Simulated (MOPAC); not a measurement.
**C3H5FGe (SMILES FC1=C[CH]1[GeH3]): PM6-D3H4**

Aim: the adiabatic ionisation energy of C3H5FGe at PM6-D3H4, from 2 runs. 

The calculation is run with MOPAC 23.2.5.

12 further runs of the same task are left out: 2 that didn't finish, 10 set aside as unsound or not needed.

**1. The structure to begin with**

C3H5FGe: 10 atoms, total charge 0, spin state singlet. SMILES: `FC1=C[CH]1[GeH3]`. All atoms were displaced at random from a relaxed shape. The run starts from this shape.

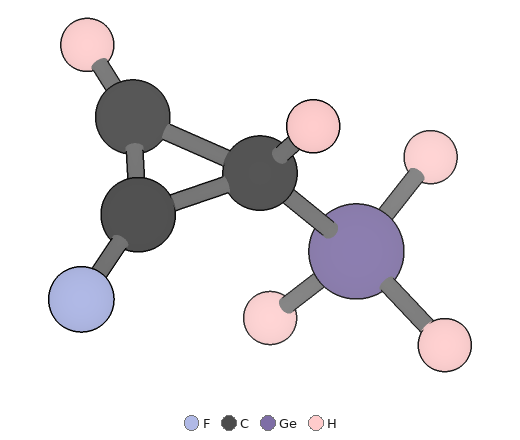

The structure, seen from a chosen angle (fluorine light blue, carbon dark grey, germanium purple, hydrogen pink).

**2. A structure relaxation at PM6-D3H4**

input.mop

```
PM6-D3H4 GNORM=0.02 DISP GRADIENTS PRECISE CYCLES=300 AUX(PRECISION=6) T=10M THREADS=1
job C3H5FGe

F     -1.460155    -1.611745     1.539894
C     -0.616071    -1.303909     0.604661
C      0.458786    -1.582978    -0.023275
C     -0.364953    -0.327454    -0.458384
Ge     0.276180     1.478910    -0.098522
H      1.341834    -2.145790    -0.216506
H     -0.940800    -0.433069    -1.385194
H      0.995003     1.480455     1.256263
H     -0.891344     2.481547    -0.028406
H      1.251126     1.942749    -1.195435
```

Run with:

```bash
$ mopac input.mop
```

input.out:

```text
MOPAC v23.2.5
PM6-D3H4 CALCULATION RESULTS
[...]
 *  GNORM      - EXIT WHEN GRADIENT NORM DROPS BELOW 0.020
[...]
           Empirical Formula: C3 H5 F Ge  =    10 atoms
      MOLECULAR POINT GROUP   :   C1
[...]
 CYCLE:     1 TIME:   0.008 TIME LEFT: 10.00M  GRAD.:   327.438 HEAT:  45.35342
[...]
 CYCLE:    61 TIME:   0.000 TIME LEFT: 10.00M  GRAD.:     0.006 HEAT:  36.09104
[...]
     SCF FIELD WAS ACHIEVED
[...]
     *    FINAL HEAT OF FORMATION     =     36.09104 KCAL/MOL
     *    SUM OF CONTRIBUTIONS TO HoF =     36.05131 KCAL/MOL
     *                     DIFFERENCE =      0.03973 KCAL/MOL
          TOTAL ENERGY            =       -983.31014 EV
          ELECTRONIC ENERGY       =      -2867.62459 EV
          CORE-CORE REPULSION     =       1884.31446 EV
          COSMO AREA              =        130.26 SQUARE ANGSTROMS
          COSMO VOLUME            =        121.15 CUBIC ANGSTROMS
          GRADIENT NORM           =          0.00571          =       0.00180 PER ATOM
          IONIZATION POTENTIAL    =          9.652493 EV
          HOMO LUMO ENERGIES (EV) =         -9.652  0.475
          NO. OF FILLED LEVELS    =         14
          MOLECULAR WEIGHT        =        132.6609         POINT GROUP:  C1
[...]
                             CARTESIAN COORDINATES
   1    F       -1.485405509    -1.563742973     1.551950142
   2    C       -0.638939207    -1.292068780     0.611663998
   3    C        0.486392573    -1.544723923    -0.038350741
   4    C       -0.330474634    -0.341382529    -0.492019769
   5   Ge        0.276945307     1.459024900    -0.081950068
   6    H        1.364276962    -2.084906766    -0.214286124
   7    H       -0.891317461    -0.393421204    -1.433148252
   8    H        1.061343749     1.403989770     1.225915129
   9    H       -0.969067945     2.330311715     0.048087915
  10    H        1.158337205     1.905421078    -1.244846534
           Empirical Formula: C3 H5 F Ge  =    10 atoms
[...]
              NET ATOMIC CHARGES AND DIPOLE CONTRIBUTIONS
  ATOM NO.   TYPE          CHARGE      No. of ELECS.   s-Pop       p-Pop
    1          F          -0.061836        7.0618     1.96569     5.09614
    2          C           0.113294        3.8867     1.08909     2.79762
    3          C          -0.241803        4.2418     1.12181     3.12000
    4          C          -0.231676        4.2317     1.09587     3.13581
    5         Ge          -0.293628        4.2936     1.20715     3.08647
    6          H           0.200922        0.7991     0.79908
    7          H           0.163978        0.8360     0.83602
    8          H           0.117174        0.8828     0.88283
    9          H           0.116608        0.8834     0.88339
   10          H           0.116967        0.8830     0.88303
 DIPOLE           X         Y         Z       TOTAL
 POINT-CHG.     0.826     0.721    -0.739     1.322
 HYBRID        -0.281    -0.300     0.255     0.484
 SUM            0.545     0.421    -0.483     0.841
[...]
 * JOB ENDED NORMALLY *
[...]
```

Wall time 0.18 s (1 thread of Arm Neoverse V1, shared host).

Steps, from the record of the run:

```
step  energy from the first frame kept (eV)  largest force (eV/Å)
   0                                 0.0000               10.0516
   3                                -0.3576                2.0340
   6                                -0.3813                1.1560
   9                                -0.3981                0.4140
  12                                -0.4006                0.0995
  15                                -0.4011                0.0441
  18                                -0.4013                0.0392
  21                                -0.4015                0.0146
  24                                -0.4015                0.0124
  27                                -0.4015                0.0025
  30                                -0.4015                0.0030
  33                                -0.4015                0.0019
  36                                -0.4015                0.0009
  39                                -0.4016                0.0014
  42                                -0.4016                0.0021
  45                                -0.4016                0.0052
  48                                -0.4016                0.0060
  51                                -0.4017                0.0025
  54                                -0.4017                0.0017
  57                                -0.4017                0.0006
  60                                -0.4017                0.0001
```

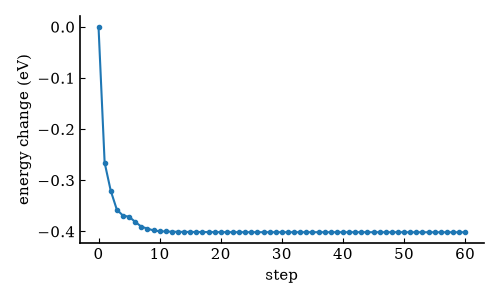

Energy along the run.

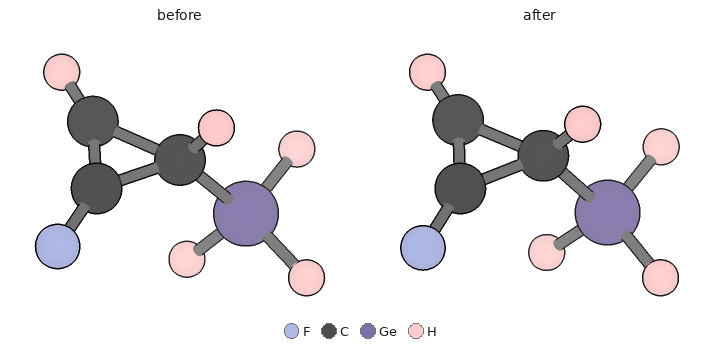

Before and after, at one scale.

After the run. Bond lengths: F1–C2 1.294 Å, C2–C3 1.324 Å, C2–C4 1.489 Å, C3–C4 1.524 Å, C4–Ge5 1.944 Å, C3–H6 1.046 Å, C4–H7 1.097 Å, Ge5–H8 1.526 Å, Ge5–H9 1.526 Å, Ge5–H10 1.526 Å. Some angles: F1–C2–C3 150.8°, F1–C2–C4 143.9°, C3–C2–C4 65.3°, C2–C3–C4 62.6°, C2–C4–C3 52.1°, C2–C4–Ge5 120.0°, C3–C4–Ge5 120.1°, C2–C3–H6 153.5°, C4–C3–H6 143.9°, C2–C4–H7 120.0°.

**3. The doublet cation: a geometry optimisation at PM6-D3H4**

calc.mop

```
CHARGE=1 DOUBLET CYCLES=300 DISP UHF GNORM=0.05 PM6-D3H4 AUX(PRECISION=9) THREADS=1
job C3H5FGe

F     -1.485406 1    -1.563743 1     1.551950 1
C     -0.638939 1    -1.292069 1     0.611664 1
C      0.486393 1    -1.544724 1    -0.038351 1
C     -0.330475 1    -0.341383 1    -0.492020 1
Ge     0.276945 1     1.459025 1    -0.081950 1
H      1.364277 1    -2.084907 1    -0.214286 1
H     -0.891317 1    -0.393421 1    -1.433148 1
H      1.061344 1     1.403990 1     1.225915 1
H     -0.969068 1     2.330312 1     0.048088 1
H      1.158337 1     1.905421 1    -1.244847 1
```

Run with:

```bash
$ mopac calc.mop
```

calc.out:

```text
MOPAC v23.2.5
PM6-D3H4 CALCULATION RESULTS
[...]
 *  GNORM      - EXIT WHEN GRADIENT NORM DROPS BELOW 0.050
[...]
           Empirical Formula: C3 H5 F Ge  =    10 atoms
      MOLECULAR POINT GROUP   :   C1
[...]
 CYCLE:     1 TIME:   0.008 TIME LEFT:  2.00D  GRAD.:   163.494 HEAT:  248.1609
[...]
 CYCLE:    35 TIME:   0.004 TIME LEFT:  2.00D  GRAD.:     0.046 HEAT:  240.1401
[...]
     SCF FIELD WAS ACHIEVED
[...]
                              SUM =        240.14015 KCAL/MOL = FINAL HEAT OF FORMATION
          TOTAL ENERGY            =       -974.45705 EV
          ELECTRONIC ENERGY       =      -2856.06180 EV
          CORE-CORE REPULSION     =       1881.60475 EV
          COSMO AREA              =        131.39 SQUARE ANGSTROMS
          COSMO VOLUME            =        122.48 CUBIC ANGSTROMS
          GRADIENT NORM           =          0.04601          =       0.01455 PER ATOM
          IONIZATION POTENTIAL    =         15.163896 EV
          ALPHA SOMO LUMO (EV)    =        -15.164 -6.225
          BETA  SOMO LUMO (EV)    =        -16.534 -7.904
          NO. OF ALPHA ELECTRONS  =         14
          NO. OF BETA  ELECTRONS  =         13
          MOLECULAR WEIGHT        =        132.6609         POINT GROUP:  C1
[...]
                             CARTESIAN COORDINATES
   1    F       -1.492232366    -1.583193886     1.555781903
   2    C       -0.668814394    -1.289089323     0.624756362
   3    C        0.505519664    -1.529400344    -0.051830904
   4    C       -0.354438692    -0.429132840    -0.482071772
   5   Ge        0.299738745     1.516428559    -0.076200813
   6    H        1.399579247    -2.089329021    -0.207998233
   7    H       -0.885946963    -0.267570156    -1.442023500
   8    H        1.053815704     1.326438747     1.225310382
   9    H       -1.031991438     2.238635515     0.015379552
  10    H        1.144144270     1.790246287    -1.307377641
           Empirical Formula: C3 H5 F Ge  =    10 atoms
[...]
              NET ATOMIC CHARGES AND DIPOLE CONTRIBUTIONS
  ATOM NO.   TYPE          CHARGE      No. of ELECS.   s-Pop       p-Pop
    1          F           0.054169        6.9458     1.96716     4.97868
    2          C           0.313666        3.6863     1.12882     2.55752
    3          C          -0.014462        4.0145     1.16246     2.85200
    4          C          -0.420784        4.4208     1.14529     3.27550
    5         Ge           0.268682        3.7313     1.22895     2.50237
    6          H           0.249871        0.7501     0.75013
    7          H           0.279345        0.7207     0.72065
    8          H           0.077600        0.9224     0.92240
    9          H           0.094702        0.9053     0.90530
   10          H           0.097212        0.9028     0.90279
 DIPOLE           X         Y         Z       TOTAL
 POINT-CHG.     1.023    -1.535    -0.952     2.076
 HYBRID        -0.515    -0.732     0.082     0.899
 SUM            0.508    -2.267    -0.870     2.481
[...]
 * JOB ENDED NORMALLY *
[...]
```

It took 0.12 s on 1 thread of Arm Neoverse V1, shared host.

The path in brief:

```
step  energy from the first frame kept (eV)  largest force (eV/Å)
   0                                 0.0000                4.6765
   2                                -0.2317                1.9734
   4                                -0.3013                0.4532
   6                                -0.3274                0.5535
   8                                -0.3426                0.1654
  10                                -0.3465                0.0699
  12                                -0.3471                0.0407
  14                                -0.3477                0.0208
  16                                -0.3478                0.0158
  18                                -0.3478                0.0057
  20                                -0.3478                0.0042
  22                                -0.3478                0.0035
  24                                -0.3478                0.0032
  26                                -0.3478                0.0018
  28                                -0.3478                0.0014
  30                                -0.3478                0.0035
  32                                -0.3478                0.0012
  34                                -0.3478                0.0009
```

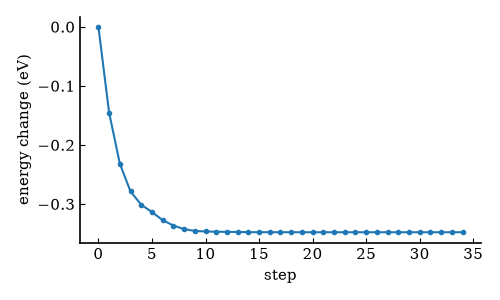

Energy along the run.

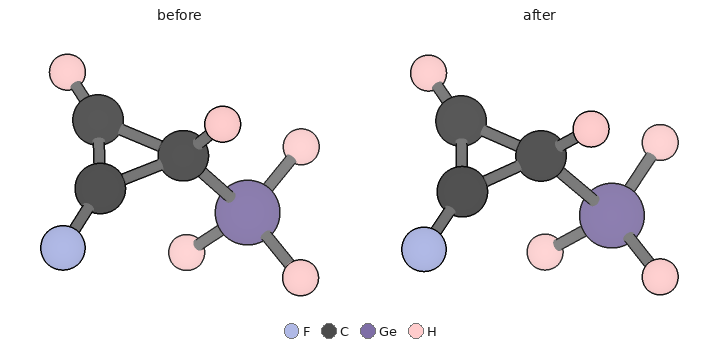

Before and after, at one scale.

After the run. Bond lengths: F1–C2 1.277 Å, C2–C3 1.376 Å, C2–C4 1.436 Å, C3–C4 1.461 Å, C4–Ge5 2.092 Å, C3–H6 1.066 Å, C4–H7 1.109 Å, Ge5–H8 1.516 Å, Ge5–H9 1.518 Å, Ge5–H10 1.518 Å. Some angles: F1–C2–C3 150.2°, F1–C2–C4 147.2°, C3–C2–C4 62.6°, C2–C3–C4 60.7°, C2–C4–C3 56.7°, C2–C4–Ge5 118.4°, C3–C4–Ge5 117.3°, C2–C3–H6 151.5°, C4–C3–H6 147.7°, C2–C4–H7 130.5°.

**4. What came out**

Level: PM6-D3H4.

| quantity | value |
| --- | --- |
| run 1, PM6-D3H4: total energy at the end | -36.13598 Eh |
| run 1, PM6-D3H4: dipole moment | 0.84 D |
| run 1, PM6-D3H4: HOMO energy | -9.65 eV |
| run 1, PM6-D3H4: LUMO energy | 0.47 eV |
| run 1, PM6-D3H4: HOMO–LUMO gap | 10.13 eV |
| run 1, PM6-D3H4: dispersion energy | -3.14 kJ/mol |
| run 1, PM6-D3H4: heat of formation | 36.1 kcal/mol |
| doublet cation: total energy at the end | -35.81064 Eh |
| doublet cation: HOMO energy (over α and β) | -15.16 eV |
| doublet cation: LUMO energy (over α and β) | -7.90 eV |
| doublet cation: dispersion energy | -3.28 kJ/mol |
| doublet cation: heat of formation | 240.1 kcal/mol |
| doublet cation: ⟨S²⟩ | 0.754 |
| adiabatic ionisation energy (to the doublet cation, no zero-point term) | 8.848 eV |

**Reading.** The adiabatic ionisation energy (to the doublet cation, no zero-point term) is 8.85 eV (854 kJ/mol). The optimisation (run 1, PM6-D3H4) took 60 steps and changed the energy by -0.402 eV. The optimisation (doublet cation) took 34 steps and changed the energy by -0.348 eV.
